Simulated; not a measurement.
# OH on Fe(110): change of the work function, part 6 of 7

How does OH on the top site change the work function of Fe(110) as the layer fills?

Plane-wave DFT, LDA, built-in PAW.

So far, work function, upper face (eV): step 2 (the clean slab) 5.03; step 5 (the covered slab, k-mesh 13×13×1, coverage 1 ML) 2.21; step 7 (the slab at 0.25 ML, atoms frozen) 3.50; step 8 (the substrate of the 0.25 ML cell alone) 5.01; step 9 (the adsorbate layer of the 0.25 ML cell alone) 6.12.

## 11. Varying the input: basis.ecutrho_ratio = 12 and basis.ecutwfc = "29.4 Ry"

This step: plane-wave DFT, LDA, built-in PAW.

System of this step: OH/Fe(110). The cell holds 6 atoms: 4 Fe, 1 O and 1 H. Its edges and angles: a = 2.485 Å, b = 2.485 Å, c = 26.695 Å, α = 90.0°, β = 90.0°, γ = 70.5°. Vacuum lies along c.

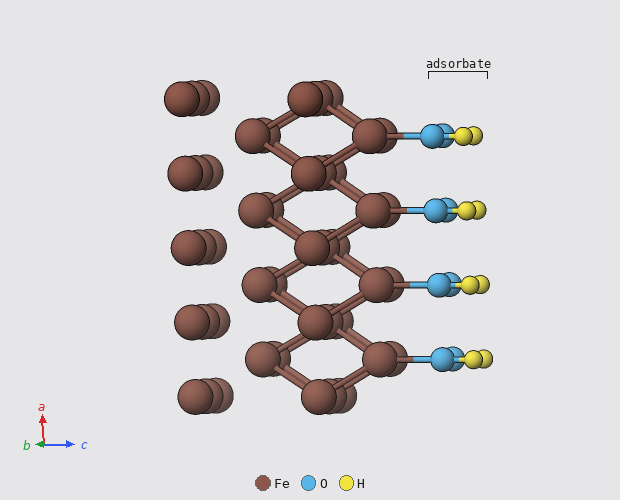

The cell of this step (iron brown, oxygen blue, hydrogen yellow). Bonds to atoms that aren't drawn are left out. 4×2×1 cells are drawn. Some periodic images of atoms are drawn too.

A run with a changed input: it repeats the earlier run at 1 ML with basis.ecutrho_ratio to 12 and basis.ecutwfc to 29.4 Ry.

File input.yaml:

```yaml
crystal:
  lattice:
    - [2.029396462, -1.435, 0.0]
    - [2.029396462, 1.435, 0.0]
    - [0.0, 0.0, 26.69471244]
  atoms:
    - { symbol: Fe, position: [0.0, 0.0, 0.3371454186], spin: 2.56 }
    - { symbol: Fe, position: [0.5, 0.5, 0.4131678319], spin: 2.18 }
    - { symbol: Fe, position: [0.0, 0.0, 0.4835048668], spin: 2.03 }
    - { symbol: Fe, position: [0.5, 0.5, 0.5519711993], spin: 2.34 }
    - { symbol: O, position: [0.5, 0.5, 0.6261431914] }
    - { symbol: H, position: [0.5, 0.5, 0.6628545814] }
magnetization:
  spin_polarized: true
kpoints:
  mp_grid: { grid: [13, 13, 1] }
hamiltonian:
  xc: lda
scf:
  occupations: { method: fermi_dirac, width: 0.1 }
  convergence: { dr2_threshold: 1.0e-08 }
efield:
  axis: 3
  dipole_correction: true
  ramp_position: 0.97
  ramp_width: 0.06
relax:
  f_tol: 0.02
  max_steps: 60
  constraints: [{ sites: [0, 1] }]
output:
  bader: true
  write_potential: true
  write_density: true
  volumetric_format: npy
basis:
  ecutrho_ratio: 12
  ecutwfc: "29.4 Ry"
```

Started as:

```bash
$ dft run input.yaml --threads 4 --pin off --max-ram 12288MiB --backend cpu --events-out ev --progress --plain --runs-dir out
```

Numbers of over 12 decimals in the logs are rounded to 6 here.

What it wrote:

```text
Warning: basis.ecutwfc = 400.007378 eV is below the records' recommended 420 eV, and the density's cutoff is lower with it unless basis.ecutrho_ratio is high enough to keep the records' density cutoff: compare with a run at a higher cutoff
[...]
Crystal: 6 atoms, lattice volume = 155.480 Å³
Basis set: ecut = 400.007378 eV, 2765 PW (Γ)
Bands: 49, of which v1, the nominal top of the filled ones, is band 36 counted from 1 (35 counted from 0)
Symmetry: 4 space group operations
k-points: 49 of 169
[...]
Starting moments: Σ|m| = 9.11 μB on 4 of 6 sites
[...]
SCF iter   1: F=—  HF=-18248.884660 eV  |F-HF|=—  |Δ(HF+E_count)|=         —  Δρ=5.70e-2 (↑4.46e-2 ↓5.70e-2)  dr2=2.47e1  dr2_m=4.16e-1  M=8.827 μB ∫|m|=8.867 μB  β_m=1.00  ethr=3.10e-3  p=0.000 e·Å  D=1.24e-7 V/Å  ΔV_dip=-0.00 eV  dr2_dipole=4.92e0  V_vac-E_F(+/−)=8.23/8.23 eV  ⟨swp⟩=12.1  Hψ=25897  notcnv=0  defer=67
[...]
SCF iter  22: F=-18246.789002 eV  HF=-18246.789002 eV  |F-HF|=3.27e-11  |Δ(HF+E_count)|=  1.06e-10  Δρ=7.32e-8 (↑7.32e-8 ↓3.33e-8)  dr2=2.38e-11  dr2_m=1.89e-12  M=8.939 μB ∫|m|=9.604 μB  ethr=1.00e-12  p=0.080 e·Å  D=9.27e-2 V/Å  ΔV_dip=-2.47 eV  dr2_dipole=2.81e-12  V_vac-E_F(+/−)=2.58/5.05 eV  ⟨swp⟩=5.8  Hψ=22528  notcnv=0
SCF 1 converged in 22 iterations: F = -18246.789002 eV  dr2 = 2.38e-11
[...]
relax step   1: F+E_penalty+E_count = -18246.78900201 eV  Δ(F+E_penalty+E_count) = +0.000e0 eV  max|allowed force component| = 2.640e0 eV/Å  Δτ_max = 0.0000 Å  (22 SCF iters, accepted)
[...]
SCF iter  13: F=-18247.079292 eV  HF=-18247.079292 eV  |F-HF|=4.29e-9  |Δ(HF+E_count)|=   1.99e-9  Δρ=8.68e-7 (↑5.65e-7 ↓8.68e-7)  dr2=4.46e-9  dr2_m=3.71e-10  M=9.005 μB ∫|m|=9.271 μB  ethr=1.30e-11  p=0.084 e·Å  D=9.80e-2 V/Å  ΔV_dip=-2.62 eV  dr2_dipole=4.60e-10  V_vac-E_F(+/−)=2.44/5.05 eV  ⟨swp⟩=6.5  Hψ=29835  notcnv=0
SCF 2 converged in 13 iterations: F = -18247.079292 eV  dr2 = 4.46e-9
relax step   2: F+E_penalty+E_count = -18247.07929168 eV  Δ(F+E_penalty+E_count) = -2.903e-1 eV  max|allowed force component| = 2.464e0 eV/Å  Δτ_max = 0.1165 Å  (13 SCF iters, accepted)
SCF iter   1: F=—  HF=-18247.376051 eV  |F-HF|=—  |Δ(HF+E_count)|=         —  Δρ=1.85e-2 (↑1.85e-2 ↓1.40e-2)  dr2=4.07e0  dr2_m=2.22e-1  M=8.703 μB ∫|m|=8.943 μB  β_m=1.00  ethr=3.10e-3  p=0.084 e·Å  D=9.80e-2 V/Å  ΔV_dip=-2.62 eV  dr2_dipole=1.69e0  V_vac-E_F(+/−)=2.22/4.84 eV  ⟨swp⟩=4.5  Hψ=13226  notcnv=0  defer=32
[...]
SCF iter  16: F=-18247.215278 eV  HF=-18247.215278 eV  |F-HF|=9.57e-10  |Δ(HF+E_count)|=  1.89e-10  Δρ=4.09e-7 (↑4.09e-7 ↓3.71e-7)  dr2=9.48e-10  dr2_m=1.86e-11  M=9.035 μB ∫|m|=9.216 μB  ethr=2.09e-12  p=0.084 e·Å  D=9.82e-2 V/Å  ΔV_dip=-2.62 eV  dr2_dipole=2.80e-11  V_vac-E_F(+/−)=2.43/5.05 eV  ⟨swp⟩=5.7  Hψ=27707  notcnv=0
SCF 3 converged in 16 iterations: F = -18247.215278 eV  dr2 = 9.48e-10
relax step   3: F+E_penalty+E_count = -18247.21527842 eV  Δ(F+E_penalty+E_count) = -1.360e-1 eV  max|allowed force component| = 2.752e0 eV/Å  Δτ_max = 0.1270 Å  (16 SCF iters, accepted)
[...]
relax step   4: F+E_penalty+E_count = -18247.28609439 eV  Δ(F+E_penalty+E_count) = -7.082e-2 eV  max|allowed force component| = 1.792e0 eV/Å  Δτ_max = 0.1634 Å  (14 SCF iters, accepted)
[...]
relax step   5: F+E_penalty+E_count = -18247.32974085 eV  Δ(F+E_penalty+E_count) = -4.365e-2 eV  max|allowed force component| = 1.282e-1 eV/Å  Δτ_max = 0.0785 Å  (14 SCF iters, accepted)
SCF iter   1: F=—  HF=-18247.330878 eV  |F-HF|=—  |Δ(HF+E_count)|=         —  Δρ=1.44e-3 (↑1.44e-3 ↓9.75e-4)  dr2=1.00e-2  dr2_m=1.19e-3  M=9.049 μB ∫|m|=9.228 μB  β_m=1.00  ethr=1.59e-4  p=0.091 e·Å  D=1.06e-1 V/Å  ΔV_dip=-2.84 eV  dr2_dipole=4.18e-3  V_vac-E_F(+/−)=2.20/5.03 eV  ⟨swp⟩=2.1  Hψ=9417  notcnv=0  defer=186
[...]
SCF iter  14: F=-18247.330239 eV  HF=-18247.330239 eV  |F-HF|=3.63e-9  |Δ(HF+E_count)|=  3.20e-10  Δρ=4.08e-7 (↑2.05e-7 ↓4.08e-7)  dr2=2.92e-9  dr2_m=4.24e-11  M=9.057 μB ∫|m|=9.235 μB  ethr=1.26e-12  p=0.091 e·Å  D=1.06e-1 V/Å  ΔV_dip=-2.84 eV  dr2_dipole=8.24e-10  V_vac-E_F(+/−)=2.21/5.05 eV  ⟨swp⟩=6.0  Hψ=25311  notcnv=0
SCF 6 converged in 14 iterations: F = -18247.330239 eV  dr2 = 2.92e-9
relax step   6: F+E_penalty+E_count = -18247.33023914 eV  Δ(F+E_penalty+E_count) = -4.983e-4 eV  max|allowed force component| = 9.480e-3 eV/Å  Δτ_max = 0.0124 Å  (14 SCF iters, accepted)
[...]
SCF converged after 14 iterations
Magnetization: 9.0569 μB (40.0285 up, 30.9715 down)
Absolute magnetization: 9.2351 μB (∫|ρ↑−ρ↓|, with the PAW one-centre terms)
[...]
Per-site moments (μB) at R_I (Å): [(2.570385, 1.025266), (2.201720, 0.972419), (1.942335, 0.969081), (1.788528, 0.700787), (0.059320, 0.398142), (0.00245198, 0.398142)]
Free energy (F): -18247.330239 eV
[...]
Internal energy: -18247.140452 eV  (E = F + TS)
E sigma→0 (E₀):  -18247.235346 eV
Entropy (-TS):   -0.189787 eV (-31.631 meV/atom)
Fermi energy:    3.464286 eV
Dipole field:    D = 0.106321 V/Å  (p = 0.091355 e·Å, saw-weighted, corrected)
Work function:   Φ+ = 2.2125 eV   Φ− = 5.0507 eV
[...]
--- Forces (eV/Å), atoms counted from 1 ---
  atom   1  Fe     0.00000000     0.00000000     0.87567717
  atom   2  Fe     0.00000000     0.00000000    -0.87984118
  atom   3  Fe     0.00000000     0.00000000    -0.00608863
  atom   4  Fe     0.00000000     0.00000000     0.00448628
  atom   5  O      0.00000000     0.00000000     0.00947990
  atom   6  H      0.00000000     0.00000000    -0.00361603
  max |Σ_I F_I| component: 9.75e-5 eV/Å
--- Band table (eV; the first three rows and the last of 98) ---
  k-point 0 ↑: bands = [... 32 lower, 2.0951, 2.2585, 2.3063, 2.4039, 2.4394, 2.4541, 2.4691, 2.5307, ... 9 higher]
  k-point 1 ↑: bands = [... 32 lower, 2.0494, 2.1875, 2.2829, 2.3610, 2.3922, 2.4850, 2.5062, 2.6663, ... 9 higher]
  k-point 2 ↑: bands = [... 32 lower, 1.9547, 2.0024, 2.1780, 2.3470, 2.3771, 2.4723, 2.5607, 2.8131, ... 9 higher]
  k-point 48 ↓: bands = [... 32 lower, 4.6784, 4.9700, 4.9998, 5.2900, 5.4352, 5.5485, 5.5982, 5.7693, ... 9 higher]
--- Relaxed structure (6 steps of the walk, 6 accepted, 0 SCFs on fresh bases) ---
  F+E_penalty+E_count = -18247.33023914 eV   max|allowed force component| = 9.480e-3 eV/Å
  atoms:
    - { symbol: Fe, position: [0.0, 0.0, 0.337145] }
    - { symbol: Fe, position: [0.5, 0.5, 0.4131678319] }
    - { symbol: Fe, position: [0.0, 0.0, 0.483230] }
    - { symbol: Fe, position: [0.5, 0.5, 0.552910] }
    - { symbol: O, position: [0.5, 0.5, 0.616551] }
    - { symbol: H, position: [0.5, 0.5, 0.652708] }
--- Bader charges: 6 sites ---
  site symbol  charge [e]  shift [e]    m [muB]
     0     Fe     -0.0150     0.0001     2.6395
     1     Fe      0.0180     0.0000     2.2059
     2     Fe     -0.0082     0.0000     1.9489
     3     Fe      0.4346     0.0036     2.0757
     4      O     -0.9897     0.0010     0.1797
     5      H      0.5603     0.0027     0.0071
  estimated error of the sums over rays = 2.9e-4 e
```

Wall time 3.6 min (4 threads of Arm Neoverse V1, shared host); peak memory 1 GiB; 14 min of CPU time.

Relaxation path:

```
step  energy less that of the first step (eV)  largest force component (eV/Å)
   1                                   0.0000                          2.6395
   2                                  -0.2903                          2.4644
   3                                  -0.4263                          2.7522
   4                                  -0.4971                          1.7924
   5                                  -0.5407                          0.1282
   6                                  -0.5412                          0.0095
```

The run keeps the 4 symmetry operations that it works with, so distortions that break them were not tested.

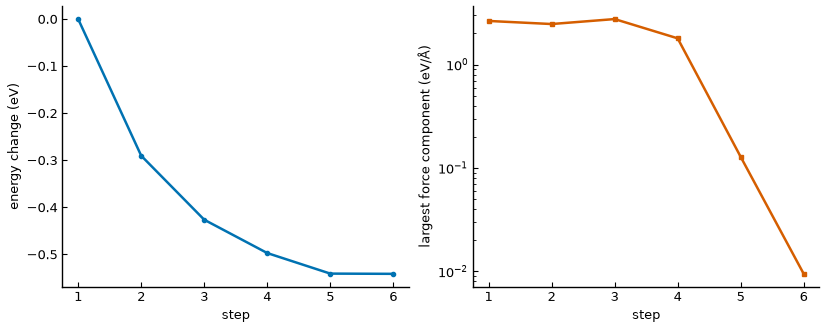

Energy and largest force along the relaxation.

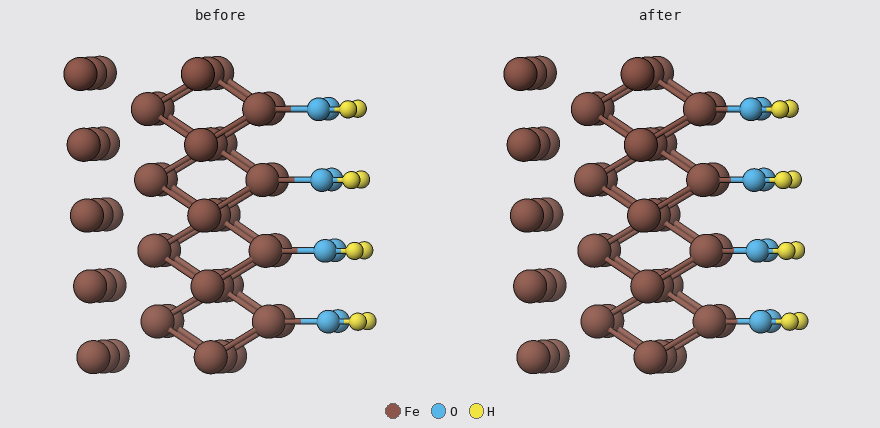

The structure before and after the relaxation, drawn at the same scale. Bonds to atoms that aren't drawn are left out.

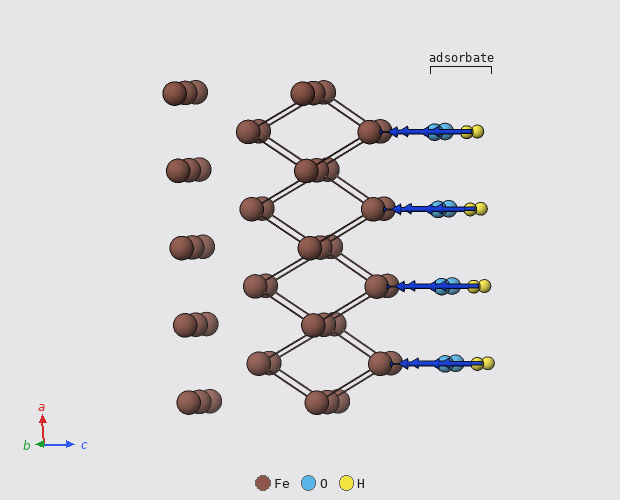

Displacements in the relaxation, exaggerated; the longest in the cell stands for 0.27 Å. Bonds to atoms that aren't drawn are left out. 4×2×1 cells are drawn. Some periodic images of atoms are drawn too.

The atoms that moved most (Å):

```csv
atom,dx,dy,dz,length
H6,0.000,0.000,-0.271,0.271
O5,0.000,0.000,-0.256,0.256
Fe4,0.000,0.000,0.025,0.025
Fe3,0.000,0.000,-0.007,0.007
```

Final coordinates:

```cif
data_structure
_symmetry_space_group_name_H-M 'P 1'
_symmetry_Int_Tables_number 1
_cell_length_a 2.4855
_cell_length_b 2.4855
_cell_length_c 26.6947
_cell_angle_alpha 90.000
_cell_angle_beta 90.000
_cell_angle_gamma 70.529
_cell_volume 155.48
loop_
_atom_site_label
_atom_site_type_symbol
_atom_site_fract_x
_atom_site_fract_y
_atom_site_fract_z
_atom_site_occupancy
Fe1 Fe 0.00000 0.00000 0.33715 1
Fe2 Fe 0.50000 0.50000 0.41317 1
Fe3 Fe 0.00000 0.00000 0.48323 1
Fe4 Fe 0.50000 0.50000 0.55291 1
O5 O 0.50000 0.50000 0.61655 1
H6 H 0.50000 0.50000 0.65271 1
```

This step gave:

* energy at zero smearing: -18247.2353 eV
* total moment: 9.057 μB
* site moments: 2.570, 2.202, 1.942, 1.789, 0.05932, 0.002452 μB
* work function, upper face: 2.213 eV
* work function, lower face: 5.051 eV
* dipole along the normal: 0.09135 e·Å
* step between the vacuum levels: -2.838 eV

Site moment by atom:

| atom | site moment (μB) |
| --- | --- |
| Fe1 | 2.57 |
| Fe2 | 2.20 |
| Fe3 | 1.94 |
| Fe4 | 1.79 |
| O5 | 0.06 |
| H6 | 0.00 |

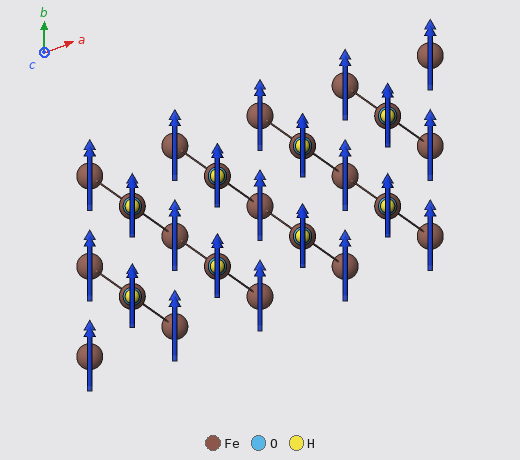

Site moment as arrows, the longest 2.57 μB. Up and down stand for the sign. Arrows give size and sign along the axis of quantisation, drawn up and down the page. Bonds to atoms that aren't drawn are left out. 4×2×1 cells are drawn. Some periodic images of atoms are drawn too.

```
                      quantity  this run  earlier run  difference
work function, upper face (eV)     2.213        2.213     -3.3e-4
work function, lower face (eV)     5.051        5.050      9.2e-4
 dipole along the normal (e·Å)   0.09135      0.09132      4.0e-5
             total moment (μB)     9.057        9.056      7.7e-4
```

Nothing in the table moves by 0.01 in its unit (for the dipole 0.5 % and 5e-5 e·Å). The run took 93 SCF cycles against 95.

(Continued in part 7 of 7.)

[Logs are printed without paths, hosts, clocks, repeated set-up lines and the standing remarks that a program may print on its own settings, such as how far it seeks lower states.]

[Hosts, paths, dates, database ids (printed as entryN), source tags and the programs' standing remarks are cut or masked in the printed files.]

[Maps of the electrostatic potential energy from the program leave out the sawtooth potential of an applied field or a dipole correction, so their vacuum need not be flat; planar profiles and work functions include it.]
